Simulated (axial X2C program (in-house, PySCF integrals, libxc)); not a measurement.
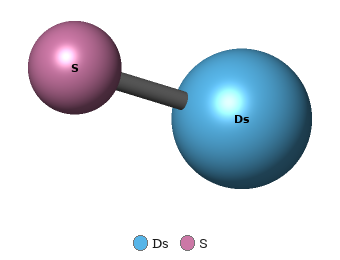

The molecule at the reference distance of 2.082 Å.

Run report: DsS⁺, relativistic diatomic calculation

- system: DsS⁺, single determinant with Ω = 5/2. The distance is the PBE0 minimum at charge 1.
- method: expectation values, HF and Kohn-Sham, two-component X2C with atomic mean-field Coulomb and Gaunt terms, Ds dyall-cv3z, S dyall-av3z (cores contracted) (axial X2C program (in-house, PySCF integrals, libxc))

The input:
```
{"zs": [110, 16], "q": 1, "bas": ["dyall-cv3z", "dyall-av3z"], "r0": 2.1, "levels": ["PBE0", "HF", "PBE50", "BP86", "r2SCAN"], "nst": 3}
```

The line is the task of a batch: nuclear charges, charge, bases, the levels to run, a first guess of the distance and further settings. This report covers the levels named above. The log is that of the reference distance.

Launched within a batch (the task file carries these settings):
```bash
python <driver script> task.json out
```

Output:
```
two-component X2C + atomic mean field  PBE0
basis functions 283  fitting functions 1258  grid points 5078
iter        total energy     max residual
   1     -45366.229770538     2.13e+01
   2     -45369.199037143     3.16e-02
   3     -45369.182112127     5.88e-02
   4     -45369.212779158     1.01e-02
   5     -45369.214183444     5.93e-03
   6     -45369.215210573     5.65e-04
   7     -45369.215216019     4.70e-04
   8     -45369.215220686     8.20e-05
   9     -45369.215220925     1.68e-05
  10     -45369.215220974     1.52e-05
  11     -45369.215220990     7.77e-06
  12     -45369.215220996     3.05e-06
  13     -45369.215220997     6.10e-07
converged
one-electron -61832.37021305  Coulomb 16794.25488743  exact exchange -176.19421377  xc functional -543.80146024  nuclear repulsion 447.33520231  atomic mean-field constant -58.43942368
```

Expectation values by level of theory:

```
                                             quantity   PBE0     HF  PBE50   BP86  r2SCAN
effective field for an electron dipole moment (GV/cm)   8.14  −5.71   5.95   10.2    29.3
           field gradient at the first nucleus (a.u.)  −1.64  −10.5  −4.21  0.560  −0.313
          field gradient at the second nucleus (a.u.)  0.514  0.508  0.420  0.609   0.600
                           A∥/gI, first nucleus (MHz)   1250   2470   1470   1130    1440
                          A∥/gI, second nucleus (MHz)  −12.0   −113  −36.7  −2.63   −3.51
```

Each column comes from one determinant, in a basis with contracted cores. The levels disagree widely: the effective field runs from −5.71 to 29.3 GV/cm, A∥/gI at the first nucleus runs from 1130 to 2470 MHz, A∥/gI at the second nucleus runs from −113 to −2.63 MHz and the field gradient at the first nucleus runs from −10.5 to 0.560 a.u. They may not all have settled in the same state, and these values aren't reliable properties of the molecule.

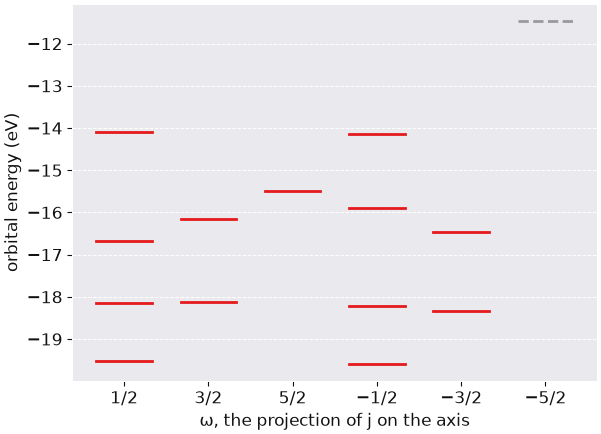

Orbital energies (PBE0) near the frontier at 2.08 Å, filled (solid) and empty (dashed). The highest filled spinor (1/2; 49 % S p, 26 % Ds d) lies at −14.09 eV, the lowest empty one (−5/2; 98 % Ds d) at −11.46 eV.

Summary:

- outcome: converged; the levels of theory disagree widely
- hardware: 1 thread of Arm Neoverse N1, 16 GiB of memory available, shared host
- wall time: 25 s
- peak memory: 0.56 GiB
